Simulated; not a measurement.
# SnH4: geometry relaxation

- system: SnH4
- method: RKS PBE/def2-SVP

The input holds or restrains some coordinates. It belongs to a series of runs on one base structure; here: pulled along the bonds that form and break, towards end B.

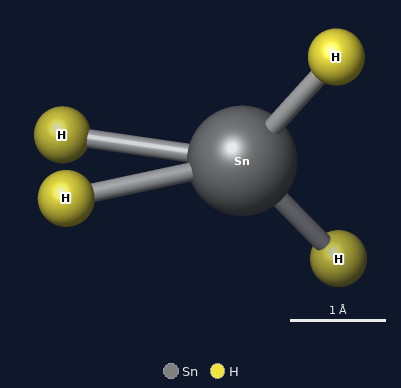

*The structure as given in the input (ball-and-stick view, seen at a tilt). Sticks mark near contacts.*

Input file:
```yaml
crystal:
  periodic: [false, false, false]
  atoms:
    - { symbol: Sn, position_ang: [0.0, 0.0, 0.0] }
    - { symbol: H, position_ang: [1.2376, 0.0, 1.4939] }
    - { symbol: H, position_ang: [1.8209, 0.0, 0.6694] }
    - { symbol: H, position_ang: [-0.8195, 1.4198, -0.5794] }
    - { symbol: H, position_ang: [-0.8195, -1.4198, -0.5794] }
basis:
  gaussian: { orbitals: def2-SVP }
hamiltonian:
  xc: pbe
relax:
  f_tol: 0.15
  max_steps: 25
  restrain:
    - { distance: [1, 2], at: 0.66, k: 30.0 }
    - { distance: [0, 1], at: 2.94, k: 30.0 }
    - { distance: [0, 2], at: 2.94, k: 30.0 }
```

Hardware: 1 thread of AMD EPYC (Zen 5), 32 GiB of memory available, shared host.

Launched with:
```bash
dft run input.yaml --threads 1 --pin off --max-ram 2048MiB --backend cpu --events-out ev --progress --plain --runs-dir out
```

Log:
```
The last accepted step is kept in [file] (removed where the run ends without a failure and the disk answers)
Engine: dft, x86_64-unknown-linux-gnu
Functional definition: PBE
  parameter kappa = 0.804
  parameter beta = 0.06672455060314922
  exchange = pbe_x(kappa = kappa, mu = beta*pi^2/3)
  correlation = pbe_c(beta = beta)
523 factors; their error is unknown
mean field evaluation 1: about -5891.2631 eV, gradient 1.0e1 eV
mean field evaluation 2: about -5891.3015 eV, gradient 9.3e0 eV
mean field evaluation 4: about -5891.6513 eV, gradient 9.4e-1 eV
mean field evaluation 8: about -5891.6483 eV, gradient 6.5e-2 eV
mean field evaluation 16: about -5888.6983 eV, gradient 9.2e0 eV
mean field -5891.64832996 eV, -216.5140826233 hartree, gradient 6.9e-5 eV, S^2 0.000000; 0 other end points of the search recorded, 0 dependent functions left out
the calculation of the forces begins
reference -5891.64836397 eV, -216.5140838732 hartree; 13, 13 occupied and 33, 33 virtual orbitals, 523 factors
relax step   1: F+E_penalty+E_count = -5891.64832996 eV  Δ(F+E_penalty+E_count) = +0.000e0 eV  max|allowed force component| = 1.751e0 eV/Å  E_restraint = 31.83746104 eV  max|allowed force component, restraints' pulls added| = 4.694e1 eV/Å  Δτ_max = 0.0000 Å  (26 SCF iters, accepted)
  distance H 1 - H 2 = 1.0100 Å
  distance Sn 0 - H 1 = 1.9399 Å
  distance Sn 0 - H 2 = 1.9400 Å
these checks for a lower state are left out or cut short: starts, cluster_reference, orbital_swaps, neighbouring_geometries, increment
523 factors; their error is unknown
mean field -5891.12808695 eV, -216.4949640453 hartree, gradient 8.7e-6 eV, S^2 0.000000; 0 other end points of the search recorded, 0 dependent functions left out
the calculation of the forces begins
reference -5891.12812250 eV, -216.4949653517 hartree; 13, 13 occupied and 33, 33 virtual orbitals, 523 factors
relax step   2: F+E_penalty+E_count = -5891.12808695 eV  Δ(F+E_penalty+E_count) = +5.202e-1 eV  max|allowed force component| = 1.695e0 eV/Å  E_restraint = 17.26170751 eV  max|allowed force component, restraints' pulls added| = 3.285e1 eV/Å  Δτ_max = 0.1931 Å  (34 SCF iters, accepted)
  distance H 1 - H 2 = 0.9838 Å
  distance Sn 0 - H 1 = 2.2168 Å
  distance Sn 0 - H 2 = 2.2169 Å
these checks for a lower state are left out or cut short: starts, cluster_reference, orbital_swaps, neighbouring_geometries, increment
523 factors; their error is unknown
mean field evaluation 32: about -5890.6735 eV, gradient 2.2e-4 eV
mean field -5890.67346442 eV, -216.4782569757 hartree, gradient 1.1e-5 eV, S^2 0.000000; 0 other end points of the search recorded, 0 dependent functions left out
the calculation of the forces begins
reference -5890.67349727 eV, -216.4782581828 hartree; 13, 13 occupied and 33, 33 virtual orbitals, 523 factors
relax step   3: F+E_penalty+E_count = -5890.67346442 eV  Δ(F+E_penalty+E_count) = +4.546e-1 eV  max|allowed force component| = 2.257e0 eV/Å  E_restraint = 6.65587903 eV  max|allowed force component, restraints' pulls added| = 1.995e1 eV/Å  Δτ_max = 0.1949 Å  (36 SCF iters, accepted)
  distance H 1 - H 2 = 0.8851 Å
  distance Sn 0 - H 1 = 2.4967 Å
  distance Sn 0 - H 2 = 2.4967 Å
these checks for a lower state are left out or cut short: starts, cluster_reference, orbital_swaps, neighbouring_geometries, increment
523 factors; their error is unknown
mean field -5890.61081913 eV, -216.4759548036 hartree, gradient 9.0e-8 eV, S^2 0.000000; 0 other end points of the search recorded, 0 dependent functions left out
the calculation of the forces begins
reference -5890.61085076 eV, -216.4759559660 hartree; 13, 13 occupied and 33, 33 virtual orbitals, 523 factors
relax step   4: F+E_penalty+E_count = -5890.61081913 eV  Δ(F+E_penalty+E_count) = +6.265e-2 eV  max|allowed force component| = 2.295e0 eV/Å  E_restraint = 0.94136062 eV  max|allowed force component, restraints' pulls added| = 7.390e0 eV/Å  Δτ_max = 0.1924 Å  (83 SCF iters, accepted)
  distance H 1 - H 2 = 0.7498 Å
  distance Sn 0 - H 1 = 2.7747 Å
  distance Sn 0 - H 2 = 2.7746 Å
these checks for a lower state are left out or cut short: starts, cluster_reference, orbital_swaps, neighbouring_geometries, increment
523 factors; their error is unknown
mean field evaluation 64: about -5890.9832 eV, gradient 1.1e-5 eV
mean field -5890.98315613 eV, -216.4896379359 hartree, gradient 1.0e-5 eV, S^2 0.000000; 0 other end points of the search recorded, 0 dependent functions left out
the calculation of the forces begins
reference -5890.98318753 eV, -216.4896390898 hartree; 13, 13 occupied and 33, 33 virtual orbitals, 523 factors
relax step   5: F+E_penalty+E_count = -5890.98315613 eV  Δ(F+E_penalty+E_count) = -3.723e-1 eV  max|allowed force component| = 2.018e0 eV/Å  E_restraint = 0.05097248 eV  max|allowed force component, restraints' pulls added| = 1.709e0 eV/Å  Δτ_max = 0.1944 Å  (43 SCF iters, accepted)
  distance H 1 - H 2 = 0.7178 Å
  distance Sn 0 - H 1 = 2.9466 Å
  distance Sn 0 - H 2 = 2.9435 Å
these checks for a lower state are left out or cut short: starts, cluster_reference, orbital_swaps, neighbouring_geometries, increment
523 factors; their error is unknown
mean field -5891.99364059 eV, -216.5267725548 hartree, gradient 2.5e-5 eV, S^2 0.000000; 0 other end points of the search recorded, 0 dependent functions left out
the calculation of the forces begins
reference -5891.99367344 eV, -216.5267737622 hartree; 13, 13 occupied and 33, 33 virtual orbitals, 523 factors
relax step   6: F+E_penalty+E_count = -5891.99364059 eV  Δ(F+E_penalty+E_count) = -1.010e0 eV  max|allowed force component| = 3.016e0 eV/Å  E_restraint = 0.09317276 eV  max|allowed force component, restraints' pulls added| = 4.434e0 eV/Å  Δτ_max = 0.1940 Å  (31 SCF iters, accepted)
  distance H 1 - H 2 = 0.7229 Å
  distance Sn 0 - H 1 = 2.9820 Å
  distance Sn 0 - H 2 = 2.9623 Å
these checks for a lower state are left out or cut short: starts, cluster_reference, orbital_swaps, neighbouring_geometries, increment
523 factors; their error is unknown
mean field -5892.97238407 eV, -216.5627407144 hartree, gradient 2.3e-5 eV, S^2 0.000000; 0 other end points of the search recorded, 0 dependent functions left out
the calculation of the forces begins
reference -5892.97241696 eV, -216.5627419231 hartree; 13, 13 occupied and 33, 33 virtual orbitals, 523 factors
relax step   7: F+E_penalty+E_count = -5892.97238407 eV  Δ(F+E_penalty+E_count) = -9.787e-1 eV  max|allowed force component| = 1.836e0 eV/Å  E_restraint = 0.11851054 eV  max|allowed force component, restraints' pulls added| = 3.602e0 eV/Å  Δτ_max = 0.1949 Å  (31 SCF iters, accepted)
  distance H 1 - H 2 = 0.7216 Å
  distance Sn 0 - H 1 = 2.9976 Å
  distance Sn 0 - H 2 = 2.9681 Å
these checks for a lower state are left out or cut short: starts, cluster_reference, orbital_swaps, neighbouring_geometries, increment
523 factors; their error is unknown
mean field -5893.68123137 eV, -216.5887903721 hartree, gradient 5.4e-6 eV, S^2 0.000000; 0 other end points of the search recorded, 0 dependent functions left out
the calculation of the forces begins
reference -5893.68126380 eV, -216.5887915641 hartree; 13, 13 occupied and 33, 33 virtual orbitals, 523 factors
relax step   8: F+E_penalty+E_count = -5893.68123137 eV  Δ(F+E_penalty+E_count) = -7.088e-1 eV  max|allowed force component| = 1.497e0 eV/Å  E_restraint = 0.06634442 eV  max|allowed force component, restraints' pulls added| = 1.502e0 eV/Å  Δτ_max = 0.2000 Å  (27 SCF iters, accepted)
  distance H 1 - H 2 = 0.7222 Å
  distance Sn 0 - H 1 = 2.9620 Å
  distance Sn 0 - H 2 = 2.9483 Å
these checks for a lower state are left out or cut short: starts, cluster_reference, orbital_swaps, neighbouring_geometries, increment
523 factors; their error is unknown
mean field evaluation 96: about -5894.0094 eV, gradient 2.7e-4 eV
mean field -5894.00937875 eV, -216.6008495660 hartree, gradient 2.2e-5 eV, S^2 0.000000; 0 other end points of the search recorded, 0 dependent functions left out
the calculation of the forces begins
reference -5894.00940998 eV, -216.6008507139 hartree; 13, 13 occupied and 33, 33 virtual orbitals, 523 factors
relax step   9: F+E_penalty+E_count = -5894.00937875 eV  Δ(F+E_penalty+E_count) = -3.281e-1 eV  max|allowed force component| = 1.588e0 eV/Å  E_restraint = 0.06336743 eV  max|allowed force component, restraints' pulls added| = 6.645e-1 eV/Å  Δτ_max = 0.2000 Å  (24 SCF iters, accepted)
  distance H 1 - H 2 = 0.7220 Å
  distance Sn 0 - H 1 = 2.9581 Å
  distance Sn 0 - H 2 = 2.9476 Å
these checks for a lower state are left out or cut short: starts, cluster_reference, orbital_swaps, neighbouring_geometries, increment
523 factors; their error is unknown
mean field -5894.05929591 eV, -216.6026839879 hartree, gradient 2.2e-5 eV, S^2 0.000000; 0 other end points of the search recorded, 0 dependent functions left out
the calculation of the forces begins
reference -5894.05932636 eV, -216.6026851067 hartree; 13, 13 occupied and 33, 33 virtual orbitals, 523 factors
relax step  10: F+E_penalty+E_count = -5894.05929591 eV  Δ(F+E_penalty+E_count) = -4.992e-2 eV  max|allowed force component| = 1.574e0 eV/Å  E_restraint = 0.06155700 eV  max|allowed force component, restraints' pulls added| = 8.949e-2 eV/Å  Δτ_max = 0.1326 Å  (23 SCF iters, accepted)
  distance H 1 - H 2 = 0.7239 Å
  distance Sn 0 - H 1 = 2.9352 Å
  distance Sn 0 - H 2 = 2.9395 Å
```

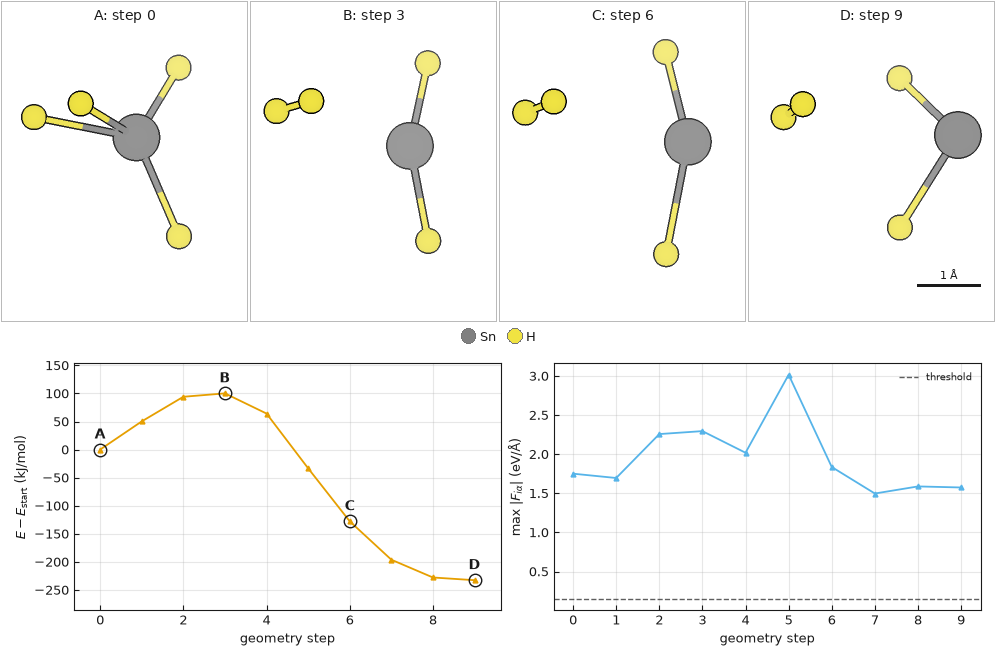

*Frames of the restrained relaxation (ball-and-stick view, seen at a tilt) above the curves, on which the letters mark them (the first geometry is step 0 here and step 1 in the log).*

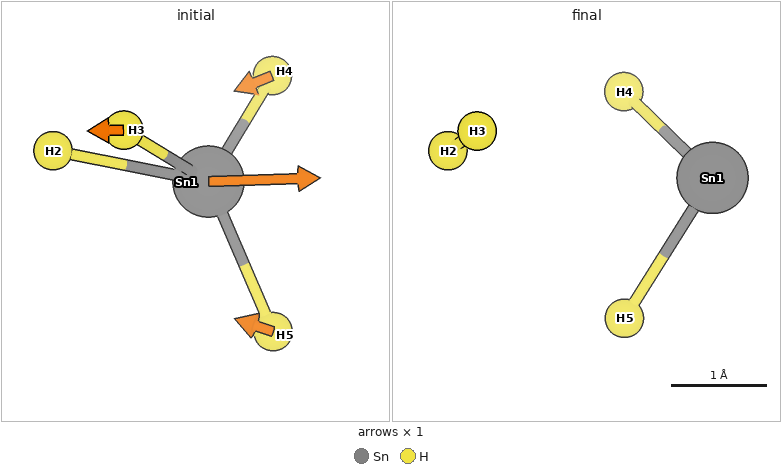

*Before (left) and after (right) the restrained relaxation, at one scale (ball-and-stick view, seen at a tilt). The orange arrows give the displacements, at true length.*

The largest move after the best rigid fit is that of Sn1, 1.20 Å. By element the largest moves are Sn 1.20 Å, H 0.45 Å. Among the contacts that change: Sn1–H2 1.940 → 2.935 Å, H2–H3 1.010 → 0.724 Å, Sn1–H4 1.739 → 1.802 Å. New bonds form: H2–H3 (1.01 → 0.72 Å). Bonds break: Sn1–H2 (1.94 → 2.94 Å), Sn1–H3 (1.94 → 2.94 Å). Among the angles that change: H4–Sn1–H5 109.5° → 88.5°. Over 9 geometry steps the energy falls by 232.6 kJ/mol. The largest force component goes from 1.8 to 1.6 eV/Å. (Atoms are counted from 1 in the order of the input.)

```
523 factors; their error is unknown
mean field -5894.05929591 eV, -216.6026839879 hartree, gradient 2.2e-5 eV, S^2 0.000000; 1 other end points of the search recorded, 0 dependent functions left out
the calculation of the forces begins
reference -5894.05932636 eV, -216.6026851067 hartree; 13, 13 occupied and 33, 33 virtual orbitals, 523 factors
Total energy: -5894.05932636 eV, -216.6026851067 hartree
Atom 0 at    -0.138252    -0.000000    -1.167602 Å, force     0.076124    -0.000000     0.224645 eV/Å
Atom 1 at     1.320104    -0.000000     1.379652 Å, force    -1.574210    -0.000000     1.045705 eV/Å
Atom 2 at     1.901795     0.000000     0.948799 Å, force     1.507451     0.000000    -1.183725 eV/Å
Atom 3 at    -0.832074     1.257222    -0.078175 Å, force    -0.004682     0.024046    -0.043312 eV/Å
Atom 4 at    -0.832074    -1.257222    -0.078175 Å, force    -0.004682    -0.024046    -0.043312 eV/Å
Dipole moment:     0.117567     0.000000    -0.071177 e Å
```

Trajectory as extended XYZ (Å, eV, eV/Å), 10 frames, from step=1 to step=10:
```
5
Properties=species:S:1:pos:R:3:forces:R:3 step=1 energy=-5891.64833
Sn    0.0000    0.0000    0.0000    0.3524   0.0000   0.2479
H     1.2376    0.0000    1.4939   -1.6689   0.0000   0.5317
H     1.8209    0.0000    0.6694   -0.0559   0.0000  -1.7507
H    -0.8195    1.4198   -0.5794    0.6862  -0.0154   0.4856
H    -0.8195   -1.4198   -0.5794    0.6862   0.0154   0.4856
5
Properties=species:S:1:pos:R:3:forces:R:3 step=2 energy=-5891.12809
Sn   -0.1577    0.0000   -0.1115    1.6954   0.0000   1.1953
H     1.3230    0.0000    1.5383   -0.8703   0.0000  -0.9253
H     1.8911    0.0000    0.7351   -1.1644   0.0000  -0.5124
H    -0.8185    1.4228   -0.5787    0.1696   1.1399   0.1212
H    -0.8185   -1.4228   -0.5787    0.1696  -1.1399   0.1212
5
Properties=species:S:1:pos:R:3:forces:R:3 step=3 energy=-5890.67346
Sn   -0.3168    0.0000   -0.2242    1.4238   0.0000   0.9920
H     1.4336    0.0000    1.5561   -0.0898   0.0000  -1.1948
H     1.9448    0.0000    0.8335   -1.1621   0.0000   0.3131
H    -0.8211    1.4410   -0.5805   -0.0860   2.2570  -0.0551
H    -0.8211   -1.4410   -0.5805   -0.0860  -2.2570  -0.0551
5
Properties=species:S:1:pos:R:3:forces:R:3 step=4 energy=-5890.61082
Sn   -0.4737    0.0000   -0.3356    0.6358   0.0000   0.2039
H     1.5540    0.0000    1.5584   -1.0702   0.0000   0.9705
H     1.9870    0.0000    0.9463    0.4964   0.0000  -1.3357
H    -0.8239    1.4954   -0.5823   -0.0310   2.2949   0.0807
H    -0.8239   -1.4954   -0.5823   -0.0310  -2.2949   0.0807
5
Properties=species:S:1:pos:R:3:forces:R:3 step=5 energy=-5890.98316
Sn   -0.5845    0.0000   -0.4768    1.4739   0.0000  -1.5064
H     1.5585    0.0000    1.5456   -1.4463   0.0000   1.9655
H     1.9814    0.0000    0.9656    1.1283   0.0000  -2.0185
H    -0.7680    1.6689   -0.5149   -0.5780  -0.0007   0.7797
H    -0.7680   -1.6689   -0.5149   -0.5780   0.0007   0.7797
5
Properties=species:S:1:pos:R:3:forces:R:3 step=6 energy=-5891.99364
Sn   -0.4882    0.0000   -0.6453    3.0162   0.0000  -2.7551
H     1.5408    0.0000    1.5400   -1.2336   0.0000   1.6485
H     1.9917    0.0000    0.9751    1.0572   0.0000  -1.6307
H    -0.8124    1.6882   -0.4327   -1.4199   0.3699   1.3686
H    -0.8124   -1.6882   -0.4327   -1.4199  -0.3699   1.3686
5
Properties=species:S:1:pos:R:3:forces:R:3 step=7 energy=-5892.97238
Sn   -0.3653    0.0000   -0.7966    1.8360   0.0000  -1.7828
H     1.5275    0.0000    1.5279   -1.3482   0.0000   1.5387
H     2.0063    0.0000    0.9881    1.2090   0.0000  -1.5653
H    -0.8745    1.7020   -0.3575   -0.8484  -0.4804   0.9047
H    -0.8745   -1.7020   -0.3575   -0.8484   0.4804   0.9047
5
Properties=species:S:1:pos:R:3:forces:R:3 step=8 energy=-5893.68123
Sn   -0.2631    0.0000   -0.9669    0.9382   0.0000  -1.0031
H     1.4304    0.0000    1.4632   -1.4970   0.0000   1.3194
H     1.9589    0.0000    0.9710    1.3707   0.0000  -1.4223
H    -0.8533    1.5482   -0.2314   -0.4060  -0.4648   0.5530
H    -0.8533   -1.5482   -0.2314   -0.4060   0.4648   0.5530
5
Properties=species:S:1:pos:R:3:forces:R:3 step=9 energy=-5894.00938
Sn   -0.1858    0.0000   -1.1161    0.2190   0.0000  -0.0080
H     1.3531    0.0000    1.4102   -1.5877   0.0000   1.1769
H     1.9126    0.0000    0.9540    1.5081   0.0000  -1.3097
H    -0.8302    1.3825   -0.1218   -0.0697  -0.3304   0.0704
H    -0.8302   -1.3825   -0.1218   -0.0697   0.3304   0.0704
5
Properties=species:S:1:pos:R:3:forces:R:3 step=10 energy=-5894.05930
Sn   -0.1383    0.0000   -1.1676    0.0761   0.0000   0.2246
H     1.3201    0.0000    1.3797   -1.5742   0.0000   1.0457
H     1.9018    0.0000    0.9488    1.5075   0.0000  -1.1837
H    -0.8321    1.2572   -0.0782   -0.0047   0.0240  -0.0433
H    -0.8321   -1.2572   -0.0782   -0.0047  -0.0240  -0.0433
```

Results in brief:

- outcome: converged under the restraints of the input
- total energy: −5894.0593 eV
- mean-field energy: −5894.0593 eV
- largest force (length of the vector) at the end, held atoms and coordinates included: 1.917 eV/Å
- wall time: 4.2 s
- peak memory: 0.11 GiB
